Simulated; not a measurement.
Nudged elastic band of ZrNH₅OF₂

The run: nudged elastic band of ZrNH₅OF₂. Method and program: RKS PBE-D4/def2-SVP.

One setting was made poor on purpose. It belongs to a series of runs on one base structure; here: band between the two ends. Figures and captions count atoms from 1; the log counts them from 0 in places.

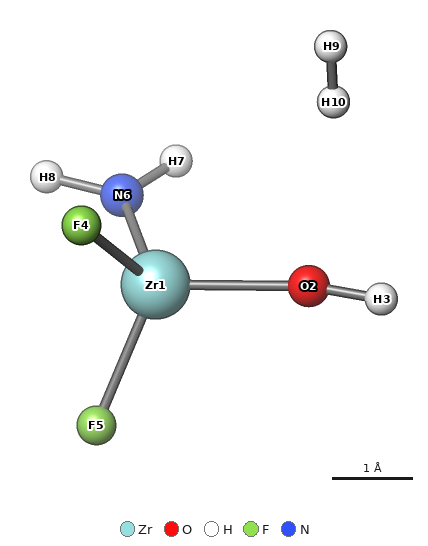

The structure as given in the input (ball-and-stick view, seen at a tilt; atoms are numbered from 1 in the order of the input). Sticks mark near contacts. Bond lengths as drawn: F–Zr 1.93 Å, H–H 0.77 Å, H–N 1.03 Å, H–O 0.97 Å, N–Zr 2.03 Å and O–Zr 1.93 Å.

Input file:
```yaml
crystal:
  periodic: [false, false, false]
  atoms:
    - { symbol: Zr, position_ang: [-0.31774, 0.063671, -0.110893] }
    - { symbol: O, position_ang: [-0.495682, -0.180312, 1.794275] }
    - { symbol: H, position_ang: [-0.45134, -0.079992, 2.755078] }
    - { symbol: F, position_ang: [1.50334, 0.090365, -0.745592] }
    - { symbol: F, position_ang: [-1.092397, 1.720834, -0.722761] }
    - { symbol: "N", position_ang: [-1.299081, -1.488183, -0.986192] }
    - { symbol: H, position_ang: [-1.826003, -2.227503, -0.507683] }
    - { symbol: H, position_ang: [-1.350459, -1.663314, -1.997199] }
    - { symbol: H, position_ang: [1.854365, -2.488523, 2.086037] }
    - { symbol: H, position_ang: [1.279799, -1.977944, 2.11073] }
basis:
  gaussian: { orbitals: def2-SVP }
hamiltonian:
  xc: pbe
  dispersion: d4
neb:
  order_check: false
  images: 5
  f_tol: 0.05
  max_iterations: 60
  initial_path: linear
  final_atoms:
    - { symbol: Zr, position_ang: [-0.14475272, -0.66527678, 0.07537635] }
    - { symbol: O, position_ang: [0.83358549, 0.09228717, 2.164321] }
    - { symbol: H, position_ang: [0.10824339, 0.50337817, 2.67731684] }
    - { symbol: F, position_ang: [1.44142446, -0.05242252, -0.81760813] }
    - { symbol: F, position_ang: [-1.54433353, 0.4164369, 0.87284321] }
    - { symbol: "N", position_ang: [-1.17370344, -1.63117753, -1.38655048] }
    - { symbol: H, position_ang: [-2.17578608, -1.86075242, -1.38037053] }
    - { symbol: H, position_ang: [-0.76592459, -2.05408426, -2.23055444] }
    - { symbol: H, position_ang: [0.24676947, -2.19617708, 1.1175966] }
    - { symbol: H, position_ang: [0.97927955, -0.78311265, 2.58342958] }
```

Run as:
```bash
dft run input.yaml --threads 2 --pin off --max-ram 3072MiB --backend cpu --events-out ev --progress --plain --runs-dir out
```

The program's output:
```
Engine: dft, aarch64-unknown-linux-gnu
Functional definition: PBE
  parameter kappa = 0.804
  parameter beta = 0.06672455060314922
  exchange = pbe_x(kappa = kappa, mu = beta*pi^2/3)
  correlation = pbe_c(beta = beta)
1179 factors; their error is unknown
mean field evaluation 1: about -10305.9435 eV, gradient 9.8e1 eV
mean field evaluation 2: about -10147.0846 eV, gradient 2.8e2 eV
mean field evaluation 4: about -10322.6174 eV, gradient 2.4e1 eV
mean field evaluation 8: about -10323.7089 eV, gradient 1.8e-1 eV
mean field evaluation 16: about -10323.6673 eV, gradient 9.6e-4 eV
mean field -10323.66731495 eV, -379.3877761915 hartree, gradient 4.7e-5 eV, S^2 0.000000; 0 other end points of the search recorded, 0 dependent functions left out
the calculation of the forces begins
reference -10323.66739835 eV, -379.3877792561 hartree; 25, 25 occupied and 87, 87 virtual orbitals, 1179 factors
1179 factors; their error is unknown
mean field evaluation 32: about -10322.7814 eV, gradient 3.9e-2 eV
mean field -10322.78141371 eV, -379.3552199213 hartree, gradient 2.2e-5 eV, S^2 0.000000; 0 other end points of the search recorded, 0 dependent functions left out
[... from here on the field's lines of each further geometry are left out, up to the last ...]
NEB iter   1: max|band force component| = 7.116e0 eV/Å  barrier→ = 3.8477 eV  barrier← = 2.9709 eV  Δτ_max = 0.2000 Å  (202 SCF iters)
NEB iter   2: max|band force component| = 4.042e0 eV/Å  barrier→ = 2.0198 eV  barrier← = 1.1430 eV  Δτ_max = 0.2000 Å  (174 SCF iters)
NEB iter   3: max|band force component| = 2.100e0 eV/Å  barrier→ = 1.3508 eV  barrier← = 0.4740 eV  Δτ_max = 0.2000 Å  (163 SCF iters)
NEB iter   4: max|band force component| = 9.522e-1 eV/Å  barrier→ = 1.2110 eV  barrier← = 0.3343 eV  Δτ_max = 0.2000 Å  (146 SCF iters)
NEB iter   5: max|band force component| = 1.979e0 eV/Å  barrier→ = 1.1519 eV  barrier← = 0.2752 eV  Δτ_max = 0.1007 Å  (161 SCF iters)
NEB iter   6: max|band force component| = 3.768e-1 eV/Å  barrier→ = 1.1333 eV  barrier← = 0.2565 eV  CI = image 4  Δτ_max = 0.1992 Å  (144 SCF iters)
NEB iter   7: max|band force component| = 5.066e-1 eV/Å  barrier→ = 1.1358 eV  barrier← = 0.2590 eV  CI = image 4  Δτ_max = 0.0984 Å  (150 SCF iters)
NEB iter   8: max|band force component| = 8.487e-2 eV/Å  barrier→ = 1.1343 eV  barrier← = 0.2575 eV  CI = image 4  Δτ_max = 0.0998 Å  (148 SCF iters)
NEB iter   9: max|band force component| = 1.154e-1 eV/Å  barrier→ = 1.1327 eV  barrier← = 0.2559 eV  CI = image 4  Δτ_max = 0.0494 Å  (146 SCF iters)
NEB iter  10: max|band force component| = 1.261e-1 eV/Å  barrier→ = 1.1317 eV  barrier← = 0.2549 eV  CI = image 4  Δτ_max = 0.0247 Å  (150 SCF iters)
NEB iter  11: max|band force component| = 8.411e-2 eV/Å  barrier→ = 1.1312 eV  barrier← = 0.2544 eV  CI = image 4  Δτ_max = 0.0248 Å  (150 SCF iters)
NEB iter  12: max|band force component| = 4.017e-2 eV/Å  barrier→ = 1.1305 eV  barrier← = 0.2537 eV  CI = image 4  Δτ_max = 0.0493 Å  (149 SCF iters)
NEB iter  13: max|band force component| = 1.352e-1 eV/Å  barrier→ = 1.1294 eV  barrier← = 0.2526 eV  CI = image 4  Δτ_max = 0.0496 Å  (30 SCF iters)
NEB iter  14: max|band force component| = 5.612e-2 eV/Å  barrier→ = 1.1286 eV  barrier← = 0.2518 eV  CI = image 4  Δτ_max = 0.0985 Å  (148 SCF iters)
NEB iter  15: max|band force component| = 7.228e-2 eV/Å  barrier→ = 1.1280 eV  barrier← = 0.2513 eV  CI = image 4  Δτ_max = 0.0493 Å  (148 SCF iters)
NEB iter  16: max|band force component| = 5.833e-2 eV/Å  barrier→ = 1.1277 eV  barrier← = 0.2509 eV  CI = image 4  Δτ_max = 0.0494 Å  (144 SCF iters)
NEB iter  17: max|band force component| = 2.936e-2 eV/Å  barrier→ = 1.1273 eV  barrier← = 0.2505 eV  CI = image 4  Δτ_max = 0.0289 Å  (145 SCF iters)
NEB iter  18: max|band force component| = 7.588e-2 eV/Å  barrier→ = 1.1271 eV  barrier← = 0.2503 eV  CI = image 4  Δτ_max = 0.0801 Å  (32 SCF iters)
NEB iter  19: max|band force component| = 1.936e-1 eV/Å  barrier→ = 1.1269 eV  barrier← = 0.2501 eV  CI = image 4  Δτ_max = 0.0401 Å  (148 SCF iters)
the calculation of the forces begins
reference -10322.68798440 eV, -379.3517864577 hartree; 25, 25 occupied and 87, 87 virtual orbitals, 1179 factors
1179 factors; their error is unknown
mean field -10322.52705241 eV, -379.3458723158 hartree, gradient 2.1e-5 eV, S^2 0.000000; 1 other end points of the search recorded, 0 dependent functions left out
the calculation of the forces begins
reference -10322.52713766 eV, -379.3458754490 hartree; 25, 25 occupied and 87, 87 virtual orbitals, 1179 factors
NEB iter  20: max|band force component| = 2.941e-2 eV/Å  barrier→ = 1.1268 eV  barrier← = 0.2500 eV  CI = image 4  Δτ_max = 0.0000 Å  (296 SCF iters)
```

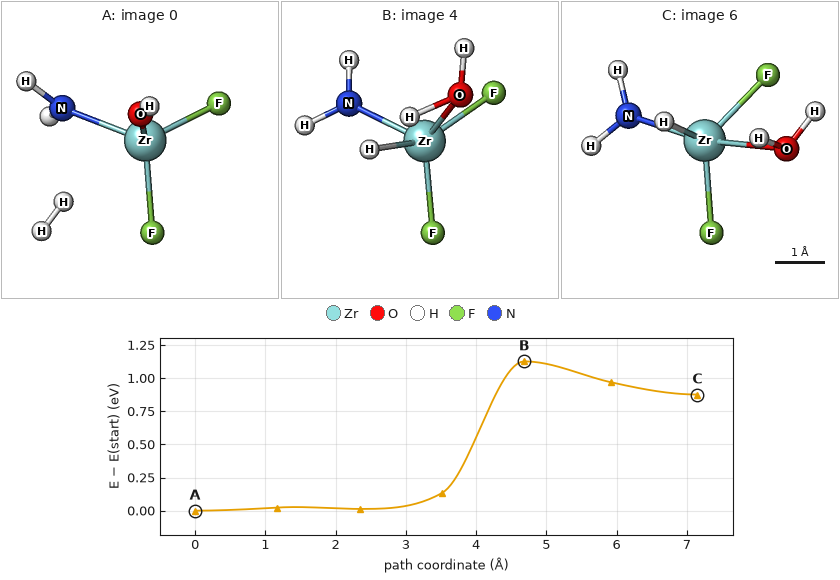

Images of the last band (counted from 0; ball-and-stick, seen at a tilt) above the energy along the path; the line is a cubic interpolation that uses the forces. The highest image is number 4, 1.127 eV above the start and 0.250 eV above the end (the climbing image); the end lies 0.877 eV above the start. A further maximum stands at image 1, 0.024 eV from the start, so the path isn't one elementary step. The path is 7.15 Å long. The band converged in 20 iterations.

```
Total energy: -10322.70796794 eV, -379.3525208390 hartree
Atom 0 at     0.133326    -0.414783    -0.070547 Å, force     0.002400    -0.008071     0.001823 eV/Å
Atom 1 at     0.115774     0.145239     2.066763 Å, force    -0.001245     0.003545     0.008228 eV/Å
Atom 2 at    -0.680567     0.217843     2.626538 Å, force    -0.000928    -0.000056     0.001865 eV/Å
Atom 3 at     1.720826    -0.232205    -1.134824 Å, force    -0.001342    -0.000097    -0.000070 eV/Å
Atom 4 at    -1.051854     1.095371    -0.262474 Å, force     0.001767     0.003303     0.003209 eV/Å
Atom 5 at    -1.086106    -1.856261    -0.788367 Å, force    -0.003113     0.002349     0.000702 eV/Å
Atom 6 at    -2.109467    -1.798889    -0.852100 Å, force     0.000908    -0.001353    -0.000057 eV/Å
Atom 7 at    -0.783519    -2.755555    -1.182776 Å, force     0.001319     0.000056     0.000089 eV/Å
Atom 8 at     0.975372    -1.711823     1.290754 Å, force     0.013578    -0.014254     0.000908 eV/Å
Atom 9 at     0.571018    -0.919839     1.982833 Å, force    -0.013343     0.014578    -0.016696 eV/Å
Dipole moment:    -0.516847    -0.371646     0.253649 e Å
this run last wrote the band of iteration 20 to [file]; this run last wrote the band within `neb.f_tol` of iteration 17 to [file]
```

The last band as extended XYZ (Å, eV, eV/Å):
```
10
Properties=species:S:1:pos:R:3:forces:R:3 image=0 energy=-10323.83464
Zr   -0.3177    0.0637   -0.1109    0.0035   0.0008   0.0031
O    -0.4957   -0.1803    1.7943   -0.0026  -0.0050   0.0043
H    -0.4513   -0.0800    2.7551    0.0008   0.0038  -0.0049
F     1.5033    0.0904   -0.7456   -0.0013  -0.0004  -0.0009
F    -1.0924    1.7208   -0.7228   -0.0003  -0.0007   0.0000
N    -1.2991   -1.4882   -0.9862   -0.0038  -0.0018  -0.0021
H    -1.8260   -2.2275   -0.5077    0.0020   0.0024  -0.0014
H    -1.3505   -1.6633   -1.9972    0.0002   0.0011   0.0014
H     1.8544   -2.4885    2.0860    0.0074  -0.0057   0.0039
H     1.2798   -1.9779    2.1107   -0.0058   0.0056  -0.0035
10
Properties=species:S:1:pos:R:3:forces:R:3 image=1 energy=-10323.81109
Zr   -0.2450    0.0286   -0.0623   -0.0022  -0.0071  -0.0006
O    -0.5469    0.0633    1.8424   -0.0005  -0.0004   0.0010
H    -0.6081    0.2199    2.7936   -0.0045   0.0018   0.0024
F     1.5897   -0.0202   -0.6476    0.0007  -0.0029  -0.0014
F    -1.0722    1.6144   -0.7853    0.0088   0.0016  -0.0020
N    -1.1953   -1.6006   -0.8285   -0.0046  -0.0040  -0.0044
H    -2.0948   -1.9891   -0.5231    0.0084  -0.0114   0.0187
H    -0.8402   -2.1871   -1.5933   -0.0097   0.0171  -0.0241
H     1.6785   -2.3844    1.5575    0.0043   0.0020   0.0060
H     1.1389   -1.9756    1.9225   -0.0006   0.0033   0.0044
10
Properties=species:S:1:pos:R:3:forces:R:3 image=2 energy=-10323.82135
Zr   -0.2814    0.1144   -0.1735    0.0005   0.0031  -0.0016
O    -0.2738    0.2534    1.7596    0.0049  -0.0154  -0.0016
H    -0.4875   -0.0107    2.6655   -0.0017   0.0104   0.0014
F     1.5489    0.0401   -0.7716   -0.0031   0.0003  -0.0013
F    -1.3156    1.5772   -0.8772    0.0005  -0.0033   0.0046
N    -1.2046   -1.5947   -0.7815    0.0193   0.0287   0.0065
H    -2.1951   -1.6938   -1.0330   -0.0119  -0.0107  -0.0011
H    -0.7649   -2.5204   -0.8461   -0.0036  -0.0176  -0.0089
H     1.5832   -2.5220    1.7920   -0.0027   0.0017   0.0034
H     1.1956   -1.8744    1.9414   -0.0021   0.0027  -0.0014
10
Properties=species:S:1:pos:R:3:forces:R:3 image=3 energy=-10323.70061
Zr   -0.0835   -0.1361   -0.0253   -0.0803   0.0760  -0.0010
O    -0.1799    0.2568    1.8899   -0.0904   0.0656  -0.0364
H    -0.6316    0.2510    2.7459    0.0038   0.0185   0.0288
F     1.6872   -0.1622   -0.7971   -0.0062   0.0178   0.1043
F    -1.1241    1.3192   -0.7090   -0.0271   0.0661  -0.1512
N    -1.1211   -1.7650   -0.6871    0.0148   0.0300   0.0397
H    -2.1420   -1.7919   -0.7972   -0.0204  -0.0068   0.0198
H    -0.7457   -2.6482   -1.0539    0.0108   0.0178   0.0467
H     1.2191   -2.0498    1.3201    0.0839  -0.1126   0.0146
H     0.9266   -1.5046    1.7895    0.1111  -0.1724  -0.0654
10
Properties=species:S:1:pos:R:3:forces:R:3 image=4 energy=-10322.70788
Zr    0.1333   -0.4148   -0.0705    0.0024  -0.0081   0.0018
O     0.1158    0.1452    2.0668   -0.0012   0.0035   0.0082
H    -0.6806    0.2178    2.6265   -0.0009  -0.0001   0.0019
F     1.7208   -0.2322   -1.1348   -0.0013  -0.0001  -0.0001
F    -1.0519    1.0954   -0.2625    0.0018   0.0033   0.0032
N    -1.0861   -1.8563   -0.7884   -0.0031   0.0023   0.0007
H    -2.1095   -1.7989   -0.8521    0.0009  -0.0014  -0.0001
H    -0.7835   -2.7556   -1.1828    0.0013   0.0001   0.0001
H     0.9754   -1.7118    1.2908    0.0136  -0.0143   0.0009
H     0.5710   -0.9198    1.9828   -0.0133   0.0146  -0.0167
10
Properties=species:S:1:pos:R:3:forces:R:3 image=5 energy=-10322.86523
Zr    0.0770   -0.5939   -0.0595   -0.0104  -0.0158  -0.0061
O     0.4850    0.3681    2.0724    0.0397   0.0328  -0.0066
H    -0.3562    0.6915    2.4538    0.0313   0.0396  -0.0094
F     1.6745   -0.3006   -1.0834   -0.0015   0.0005   0.0076
F    -1.2999    0.7631    0.1177   -0.0189  -0.0374   0.0488
N    -1.0771   -1.9447   -1.0280    0.0003   0.0093  -0.0120
H    -2.1027   -1.9673   -0.9736   -0.0018  -0.0202  -0.0245
H    -0.7605   -2.8044   -1.4919    0.0103  -0.0037  -0.0427
H     0.5728   -1.8617    1.3048   -0.0403  -0.0196   0.0076
H     0.5918   -0.5810    2.3634   -0.0086   0.0145   0.0373
10
Properties=species:S:1:pos:R:3:forces:R:3 image=6 energy=-10322.95787
Zr   -0.1231   -0.7526    0.0488   -0.0038  -0.0099  -0.0124
O     0.7654    0.5272    1.9109   -0.0002  -0.0064   0.0127
H     0.0282    1.0770    2.2464    0.0111  -0.0159  -0.0008
F     1.5310   -0.4384   -0.8754    0.0062   0.0003  -0.0031
F    -1.5244    0.5333    0.4331   -0.0082   0.0046   0.0039
N    -1.1042   -2.0605   -1.1578   -0.0101  -0.0061   0.0000
H    -2.1127   -2.2598   -1.1525    0.0122   0.0054  -0.0014
H    -0.6661   -2.7058   -1.8279    0.0006   0.0070   0.0071
H     0.1547   -1.9481    1.4899    0.0008  -0.0021   0.0034
H     0.8560   -0.2032    2.5602   -0.0086   0.0232  -0.0095
```

Key numbers:

```json
{"quantity": "outcome", "value": "converged"}
{"quantity": "barrier, forward", "value": "1.127 eV"}
{"quantity": "barrier, backward", "value": "0.250 eV"}
{"quantity": "hardware", "value": "2 threads of Arm Neoverse V1, 24 GiB of memory available, shared host"}
{"quantity": "wall time", "value": "4.2 min (CPU time 8.2 min)"}
{"quantity": "peak memory", "value": "0.13 GiB"}
```

Notes:

A deliberately poor setting: straight start. The order of the saddle point was not checked.
